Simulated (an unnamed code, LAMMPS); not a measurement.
# Which site? a vacancy of Ag in Ag44Pt56 (at. %) with crystalline order left by the classical run (419 atoms), part 3 of 3

Aim: make a vacancy of Ag at several sites of Ag44Pt56 (at. %) with crystalline order left by the classical run (419 atoms), relax each, and compare their energies.

unnamed code; Kohn-Sham DFT, PBE, PAW (set soft_1), plane waves.

The cell: 184 Ag and 235 Pt. The quench rate of 20 K/ps is many orders above laboratory rates. The starting topology of bonds comes from the classical model. Sampling is at Γ alone, for a cell whose shortest periodic width is 19 Å. Spin–orbit coupling is left out.

So far. Step 7 (Vacancy of Ag, site Ag178): The relaxation converged after 16 steps, 0.706 eV below its start, with a largest force component of 0.029 eV/Å.

**8. Vacancy of Ag, site Ag48**

The site has 12 bonded neighbours (Ag4Pt8) at 2.86 Å on average. 

Contents of input.yaml:

```yaml
crystal:
  lattice:
    - [18.79821, 0.0, 0.0]
    - [0.0, 18.79821, 0.0]
    - [0.0, 0.0, 18.79821]
  atoms:
    [... atom lines 1 to 44 left out ...]
    - { symbol: Ag, position: [0.37255, 0.65908, 0.00893] }
    - { symbol: Ag, position: [0.65502, 0.38054, 0.29465] }
    - { symbol: Ag, position: [0.24852, 0.62472, 0.7949] }
    - { symbol: Ag, position: [0.48126, 0.57564, 0.42773] }
    - { symbol: Ag, position: [0.39016, 0.07788, 0.37268] }
    - { symbol: Ag, position: [0.54217, 0.95895, 0.79127] }
    - { symbol: Ag, position: [0.70873, 0.5082, 0.22275] }
    [... atom lines 52 to 418 left out ...]
kpoints:
  mp_grid: { grid: [1, 1, 1] }
hamiltonian:
  xc: pbe
  pseudopotentials: { kind: paw, paw: { folder: soft_1 } }
scf:
  occupations: { method: fermi_dirac, width: 0.1 }
output:
  forces: true
  eigenvalues: true
relax:
  f_tol: 0.05
  max_steps: 90
```

Command:

```console
> dft run input.yaml --threads 32 --pin off --max-ram 143360MiB --backend cuda --events-out ev --progress --plain --runs-dir out
```

Numbers of over 12 decimals in the logs are rounded to 6 here.

Output:

```text
[...]
Crystal: 418 atoms, lattice volume = 6642.774 Å³
Basis set: ecut = 420 eV, 130003 PW (Γ), exchange–correlation on 256×256×256 points (8 copies of the dense FFT grid, shifted against one another)
Bands: 4625, of which v1, the nominal top of the filled ones, is band 3854 counted from 1 (3853 counted from 0)
Symmetry: 1 space group operations
[...]
k-points: 1
[...]
SCF iter   1: F=—  HF=-4332778.355666 eV  |F-HF|=—  |Δ(HF+E_count)|=         —  Δρ=1.37e-1  dr2=8.33e3  ethr=3.10e-3  ⟨swp⟩=4.0  Hψ=13654  notcnv=0  defer=210
[...]
SCF iter   2: F=—  HF=-4332495.177337 eV  |F-HF|=—  |Δ(HF+E_count)|=    2.83e2  Δρ=7.31e-2  dr2=3.43e3  ethr=3.10e-3  ⟨swp⟩=3.0  Hψ=7794  notcnv=0  defer=494
[...]
SCF iter  11: F=-4332344.714959 eV  HF=-4332344.714999 eV  |F-HF|=4.06e-5  |Δ(HF+E_count)|=   1.00e-5  Δρ=1.04e-5  dr2=4.59e-5  ethr=8.11e-10  ⟨swp⟩=10.0  Hψ=21600  notcnv=0
SCF 1 converged in 11 iterations: F = -4332344.714959 eV  dr2 = 4.59e-5
[...]
relax step   1: F+E_penalty+E_count = -4332344.71495883 eV  Δ(F+E_penalty+E_count) = +0.000e0 eV  max|allowed force component| = 1.023e0 eV/Å  Δτ_max = 0.0000 Å  (11 SCF iters, dr2 threshold 6.25e-5 eV, accepted)
[... from here on, the SCF cycles and remarks between the steps are left out ...]
relax step   2: F+E_penalty+E_count = -4332345.09139964 eV  Δ(F+E_penalty+E_count) = -3.764e-1 eV  max|allowed force component| = 2.961e-1 eV/Å  Δτ_max = 0.2000 Å  (7 SCF iters, dr2 threshold 6.55e-5 eV, accepted)
relax step   3: F+E_penalty+E_count = -4332345.24354670 eV  Δ(F+E_penalty+E_count) = -1.521e-1 eV  max|allowed force component| = 2.205e-1 eV/Å  Δτ_max = 0.1619 Å  (8 SCF iters, dr2 threshold 5.48e-6 eV, accepted)
relax step   4: F+E_penalty+E_count = -4332345.47085687 eV  Δ(F+E_penalty+E_count) = -2.273e-1 eV  max|allowed force component| = 2.351e-1 eV/Å  Δτ_max = 0.2000 Å  (8 SCF iters, dr2 threshold 4.07e-6 eV, accepted)
relax step   5: F+E_penalty+E_count = -4332345.62008287 eV  Δ(F+E_penalty+E_count) = -1.492e-1 eV  max|allowed force component| = 1.721e-1 eV/Å  Δτ_max = 0.1920 Å  (7 SCF iters, dr2 threshold 3.07e-5 eV, accepted)
relax step   6: F+E_penalty+E_count = -4332345.76405613 eV  Δ(F+E_penalty+E_count) = -1.440e-1 eV  max|allowed force component| = 1.788e-1 eV/Å  Δτ_max = 0.2000 Å  (8 SCF iters, dr2 threshold 1.59e-5 eV, accepted)
relax step   7: F+E_penalty+E_count = -4332345.93061129 eV  Δ(F+E_penalty+E_count) = -1.666e-1 eV  max|allowed force component| = 1.694e-1 eV/Å  Δτ_max = 0.1951 Å  (7 SCF iters, dr2 threshold 1.71e-5 eV, accepted)
relax step   8: F+E_penalty+E_count = -4332346.16248860 eV  Δ(F+E_penalty+E_count) = -2.319e-1 eV  max|allowed force component| = 1.947e-1 eV/Å  Δτ_max = 0.1955 Å  (7 SCF iters, dr2 threshold 2.57e-5 eV, accepted)
relax step   9: F+E_penalty+E_count = -4332346.42394111 eV  Δ(F+E_penalty+E_count) = -2.615e-1 eV  max|allowed force component| = 1.980e-1 eV/Å  Δτ_max = 0.1977 Å  (7 SCF iters, dr2 threshold 3.40e-5 eV, accepted)
relax step  10: F+E_penalty+E_count = -4332346.68316648 eV  Δ(F+E_penalty+E_count) = -2.592e-1 eV  max|allowed force component| = 2.458e-1 eV/Å  Δτ_max = 0.1900 Å  (7 SCF iters, dr2 threshold 3.92e-5 eV, accepted)
relax step  11: F+E_penalty+E_count = -4332346.94312560 eV  Δ(F+E_penalty+E_count) = -2.600e-1 eV  max|allowed force component| = 3.021e-1 eV/Å  Δτ_max = 0.1977 Å  (7 SCF iters, dr2 threshold 6.04e-5 eV, accepted)
relax step  12: F+E_penalty+E_count = -4332347.20423204 eV  Δ(F+E_penalty+E_count) = -2.611e-1 eV  max|allowed force component| = 1.888e-1 eV/Å  Δτ_max = 0.2000 Å  (7 SCF iters, dr2 threshold 9.12e-5 eV, accepted)
relax step  13: F+E_penalty+E_count = -4332347.26264817 eV  Δ(F+E_penalty+E_count) = -5.842e-2 eV  max|allowed force component| = 1.932e-1 eV/Å  Δτ_max = 0.1951 Å  (9 SCF iters, dr2 threshold 1.39e-5 eV, accepted)
relax step  14: F+E_penalty+E_count = -4332347.31708245 eV  Δ(F+E_penalty+E_count) = -5.443e-2 eV  max|allowed force component| = 1.062e-1 eV/Å  Δτ_max = 0.2000 Å  (8 SCF iters, dr2 threshold 1.46e-5 eV, accepted)
relax step  15: F+E_penalty+E_count = -4332347.32271454 eV  Δ(F+E_penalty+E_count) = -5.632e-3 eV  max|allowed force component| = 1.200e-1 eV/Å  Δτ_max = 0.0949 Å  (8 SCF iters, dr2 threshold 3.42e-6 eV, accepted)
relax step  16: F+E_penalty+E_count = -4332347.34490164 eV  Δ(F+E_penalty+E_count) = -2.219e-2 eV  max|allowed force component| = 5.076e-2 eV/Å  Δτ_max = 0.0435 Å  (7 SCF iters, dr2 threshold 4.36e-6 eV, accepted)
relax step  17: F+E_penalty+E_count = -4332347.35586501 eV  Δ(F+E_penalty+E_count) = -1.096e-2 eV  max|allowed force component| = 7.205e-2 eV/Å  Δτ_max = 0.1099 Å  (9 SCF iters, accepted)
relax step  18: F+E_penalty+E_count = -4332347.37602653 eV  Δ(F+E_penalty+E_count) = -2.016e-2 eV  max|allowed force component| = 1.013e-1 eV/Å  Δτ_max = 0.1385 Å  (10 SCF iters, accepted)
relax step  19: F+E_penalty+E_count = -4332347.40270076 eV  Δ(F+E_penalty+E_count) = -2.667e-2 eV  max|allowed force component| = 7.614e-2 eV/Å  Δτ_max = 0.1482 Å  (7 SCF iters, dr2 threshold 1.03e-5 eV, accepted)
relax step  20: F+E_penalty+E_count = -4332347.41422595 eV  Δ(F+E_penalty+E_count) = -1.153e-2 eV  max|allowed force component| = 1.722e-1 eV/Å  Δτ_max = 0.1958 Å  (8 SCF iters, dr2 threshold 3.28e-6 eV, accepted)
relax step  21: F+E_penalty+E_count = -4332347.41466514 eV  Δ(F+E_penalty+E_count) = -4.392e-4 eV  max|allowed force component| = 1.409e-1 eV/Å  Δτ_max = 0.1381 Å  (7 SCF iters, dr2 threshold 1.68e-5 eV, accepted)
relax step  22: F+E_penalty+E_count = -4332347.42566527 eV  Δ(F+E_penalty+E_count) = -1.100e-2 eV  max|allowed force component| = 1.519e-2 eV/Å  Δτ_max = 0.0743 Å  (6 SCF iters, dr2 threshold 1.33e-5 eV, accepted)
relax step  23: F+E_penalty+E_count = -4332347.42566914 eV  Δ(F+E_penalty+E_count) = -3.869e-6 eV  max|allowed force component| = 1.490e-2 eV/Å  Δτ_max = 0.0000 Å  (6 SCF iters, accepted)
SCF converged after 6 iterations
Free energy (F): -4332347.425669 eV
[...]
Internal energy: -4332336.939823 eV  (E = F + TS)
E sigma→0 (E₀):  -4332342.182746 eV
Entropy (-TS):   -10.485846 eV (-25.086 meV/atom)
Fermi energy:    20.256049 eV
[...]
Σ components = -4332347.425669   (vs F -4332347.425669, Δ=0.00e0)
--- Forces (eV/Å), atoms counted from 1 ---
[... 418 lines of forces left out ...]
  max |Σ_I F_I| component: 1.55e-5 eV/Å
--- Band table (eV) ---
[... left out ...]
--- Relaxed structure (23 steps of the walk, 23 accepted, 0 SCFs on fresh bases) ---
[...]
atoms:
[... 418 atom lines left out ...]
```

Run time: 3.8 min. Hardware: 1 × NVIDIA GB200 with 32 threads of Arm Neoverse V2, shared host; peak memory 4.6 GiB.

The relaxation converged after 23 steps, 2.71 eV below its start, with a largest force component of 0.015 eV/Å.

**9. Vacancy of Ag, site Ag20**

The site has 12 bonded neighbours (Ag6Pt6) at 2.82 Å on average. 

Input and log are left out; they have the form of those shown for this kind of step.

Elapsed: 71 s, on 1 × NVIDIA GB200 with 32 threads of Arm Neoverse V2, shared host; peak memory 4.5 GiB.

The relaxation converged after 7 steps, 0.273 eV below its start, with a largest force component of 0.016 eV/Å.

The surroundings of the place of the removed atom, after relaxation: 12 atoms, nearest first, with positions taken from that point. Atoms keep their numbers of the cell before the removal, where the removed atom was number 20.

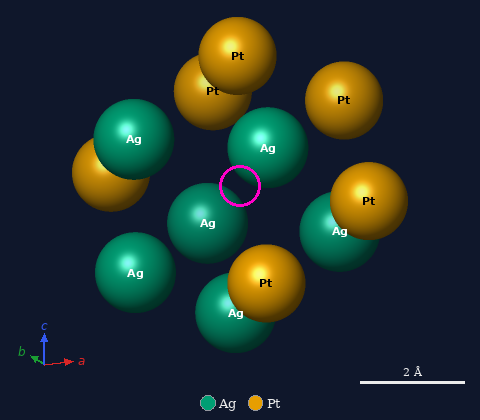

The atoms of the table, within 2.9 Å (arrows a, b, c point along x, y, z); some may hide others. A ring marks the centre wherever it is empty.

```
 atom      x      y      z  distance (Å)  bonds
  Ag4  -0.04   0.10  -2.55          2.55     11
Pt239  -0.01   0.09   2.59          2.59     11
Pt212  -1.97   1.78   0.04          2.66     11
Pt274   1.99  -1.78  -0.07          2.67     11
Pt310   0.40   2.39   1.30          2.75     11
Pt354  -0.40  -2.38  -1.34          2.76     10
 Ag21  -0.36  -2.37   1.37          2.76     10
 Ag12   2.38   0.71  -1.30          2.80     11
Pt324   2.42   0.59   1.34          2.83     11
 Ag80  -2.43  -0.63  -1.35          2.85     11
Ag164  -2.46  -0.63   1.32          2.86     11
Ag108   0.34   2.51  -1.37          2.88     11
```

The column of bonds counts only the pairs Pt-Pt within 3.38 Å, Pt-Ag within 3.38 Å, Ag-Ag within 3.38 Å; other neighbours, such as metal atoms beside each other in a compound, aren't counted, and periodic images can show an atom twice.

The largest move is 0.17 Å, by Ag4.

**10. Vacancy of Ag, site Ag88**

The site has 11 bonded neighbours (Ag3Pt8) at 2.76 Å on average. 

input.yaml, the sections that differ from step 8:

```yaml
crystal:
  lattice:
    - [18.79821, 0.0, 0.0]
    - [0.0, 18.79821, 0.0]
    - [0.0, 0.0, 18.79821]
  atoms:
    [... atom lines 1 to 84 left out ...]
    - { symbol: Ag, position: [0.52107, 0.2067, 0.86822] }
    - { symbol: Ag, position: [0.97235, 0.58035, 0.22002] }
    - { symbol: Ag, position: [0.98862, 0.70944, 0.29087] }
    - { symbol: Ag, position: [0.28991, 0.25262, 0.86121] }
    - { symbol: Ag, position: [0.97098, 0.44014, 0.5822] }
    - { symbol: Ag, position: [0.78575, 0.15044, 0.29485] }
    - { symbol: Ag, position: [0.7363, 0.63758, 0.43459] }
    [... atom lines 92 to 418 left out ...]
# kpoints, hamiltonian, scf, output, relax: as in step 8
```

Output:

```text
[...]
Crystal: 418 atoms, lattice volume = 6642.774 Å³
Basis set: ecut = 420 eV, 130003 PW (Γ), exchange–correlation on 256×256×256 points (8 copies of the dense FFT grid, shifted against one another)
Bands: 4625, of which v1, the nominal top of the filled ones, is band 3854 counted from 1 (3853 counted from 0)
Symmetry: 1 space group operations
[...]
k-points: 1
[...]
SCF iter   1: F=—  HF=-4332793.295849 eV  |F-HF|=—  |Δ(HF+E_count)|=         —  Δρ=1.39e-1  dr2=8.95e3  ethr=3.10e-3  ⟨swp⟩=4.0  Hψ=13656  notcnv=0  defer=216
[...]
SCF iter   2: F=—  HF=-4332501.938875 eV  |F-HF|=—  |Δ(HF+E_count)|=    2.91e2  Δρ=7.42e-2  dr2=3.68e3  ethr=3.10e-3  ⟨swp⟩=3.0  Hψ=7793  notcnv=0  defer=490
[...]
SCF iter  11: F=-4332345.132990 eV  HF=-4332345.133030 eV  |F-HF|=4.02e-5  |Δ(HF+E_count)|=   1.29e-5  Δρ=9.88e-6  dr2=4.28e-5  ethr=8.11e-10  ⟨swp⟩=10.0  Hψ=20532  notcnv=0
SCF 1 converged in 11 iterations: F = -4332345.132990 eV  dr2 = 4.28e-5
[...]
relax step   1: F+E_penalty+E_count = -4332345.13298968 eV  Δ(F+E_penalty+E_count) = +0.000e0 eV  max|allowed force component| = 9.453e-1 eV/Å  Δτ_max = 0.0000 Å  (11 SCF iters, dr2 threshold 6.25e-5 eV, accepted)
[... from here on, the SCF cycles and remarks between the steps are left out ...]
relax step   2: F+E_penalty+E_count = -4332345.53305868 eV  Δ(F+E_penalty+E_count) = -4.001e-1 eV  max|allowed force component| = 4.756e-1 eV/Å  Δτ_max = 0.1949 Å  (7 SCF iters, dr2 threshold 5.59e-5 eV, accepted)
relax step   3: F+E_penalty+E_count = -4332345.64838760 eV  Δ(F+E_penalty+E_count) = -1.153e-1 eV  max|allowed force component| = 1.544e-1 eV/Å  Δτ_max = 0.1184 Å  (7 SCF iters, dr2 threshold 1.41e-5 eV, accepted)
relax step   4: F+E_penalty+E_count = -4332345.71479489 eV  Δ(F+E_penalty+E_count) = -6.641e-2 eV  max|allowed force component| = 4.147e-2 eV/Å  Δτ_max = 0.2000 Å  (8 SCF iters, dr2 threshold 2.51e-6 eV, accepted)
relax step   5: F+E_penalty+E_count = -4332345.71479618 eV  Δ(F+E_penalty+E_count) = -1.293e-6 eV  max|allowed force component| = 4.146e-2 eV/Å  Δτ_max = 0.0000 Å  (6 SCF iters, accepted)
relax step   6: F+E_penalty+E_count = -4332345.73462633 eV  Δ(F+E_penalty+E_count) = -1.983e-2 eV  max|allowed force component| = 4.899e-2 eV/Å  Δτ_max = 0.1097 Å  (10 SCF iters, accepted)
relax step   7: F+E_penalty+E_count = -4332345.74964104 eV  Δ(F+E_penalty+E_count) = -1.501e-2 eV  max|allowed force component| = 4.180e-2 eV/Å  Δτ_max = 0.0556 Å  (10 SCF iters, accepted)
relax step   8: F+E_penalty+E_count = -4332345.76188529 eV  Δ(F+E_penalty+E_count) = -1.224e-2 eV  max|allowed force component| = 2.627e-2 eV/Å  Δτ_max = 0.0621 Å  (10 SCF iters, accepted)
SCF converged after 10 iterations
Free energy (F): -4332345.761885 eV
[...]
Internal energy: -4332335.187378 eV  (E = F + TS)
E sigma→0 (E₀):  -4332340.474632 eV
Entropy (-TS):   -10.574507 eV (-25.298 meV/atom)
Fermi energy:    20.248318 eV
[...]
Σ components = -4332345.761885   (vs F -4332345.761885, Δ=0.00e0)
--- Forces (eV/Å), atoms counted from 1 ---
[... 418 lines of forces left out ...]
  max |Σ_I F_I| component: 6.91e-5 eV/Å
--- Band table (eV) ---
[... left out ...]
--- Relaxed structure (8 steps of the walk, 8 accepted, 0 SCFs on fresh bases) ---
[...]
atoms:
[... 418 atom lines left out ...]
```

It took 82 s on 1 × NVIDIA GB200 with 32 threads; peak memory 4.5 GiB; 2.5 min of CPU time.

The relaxation converged after 8 steps, 0.629 eV below its start, with a largest force component of 0.026 eV/Å.

**11. The sites compared**

All these cells hold the same atoms, so their energies can be compared with no chemical potential.

```
 site  neighbours  mean distance (Å)  atoms within 6 Å  energy over the best site (eV)  before relaxation (eV)  gain on relaxing (eV)
 Ag48      Ag4Pt8               2.86                54                            0.00                    0.58                   2.71
Ag125      Ag7Pt3               2.75                53                            0.01                    0.00                   2.12
 Ag88      Ag3Pt8               2.76                54                            1.66                    0.16                   0.63
Ag178      Ag7Pt5               2.86                55                            1.76                    0.33                   0.71
 Ag20      Ag6Pt6               2.82                55                            2.23                    0.38                   0.27
Ag160      Ag5Pt9               3.01                59                            2.81                    0.81                   0.13
```

Neighbours are those of the relaxed host within 3.38 Å (Pt-Ag), 3.38 Å (Ag-Ag); other pairs aren't counted.

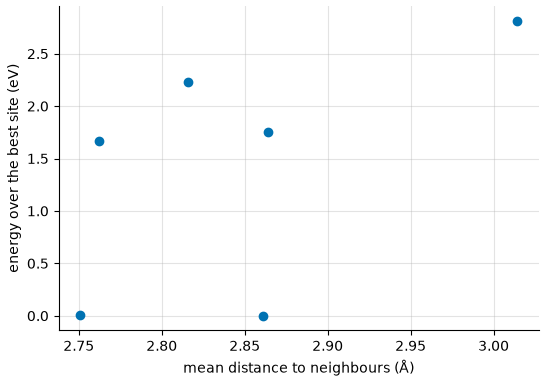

Site energy against the site's surroundings.

**12. Outcome**

The cheapest site is Ag48 (12 neighbours, Ag4Pt8); the dearest, Ag160 (14 neighbours, Ag5Pt9), costs 2.8 eV more. Ag125 lies within 0.02 eV of the cheapest, a tie at this tolerance. By coordination the energies over the best site are 0.01 eV with 10 neighbours, 1.66 eV with 11 neighbours, 0.00 to 2.23 eV with 12 neighbours and 2.81 eV with 14 neighbours. The chemistry differs between sites, which can decide the order more than coordination does: at Ag48 Pt moved to within 0.6 Å of the empty place; at Ag125 Ag moved to within 0.4 Å of the empty place. At Ag48 (largest move 2.1 Å) and Ag125 (largest move 2.6 Å) other atoms changed place, so the end state is more than the plain defect. Relaxation changes the order: the best site before relaxing was Ag125.

Caveats: Defects are neutral and interact with their images. In a disordered cell the relaxation can also rearrange atoms far from the site. Only 6 of the 184 Ag sites were tried; unless symmetry makes the others alike to these, a cheaper one may exist. The change leaves an odd electron count, and these runs have no spin polarisation. The stress is far from hydrostatic: its diagonal is 6.5, 9.6, 14.6 GPa, compression counted positive. The classical run held zero pressure, yet DFT finds 10 GPa in this frame, which points to a density or bond lengths far off those of this functional.

The DFT runs together took 21 min of wall time.

[Logs are printed without paths, hosts, clocks, repeated set-up lines and the standing remarks that a program may print on its own settings, such as how far it seeks lower states.]

[Hosts, paths, dates, database ids (printed as entryN), source tags and the programs' standing remarks are cut or masked in the printed files.]
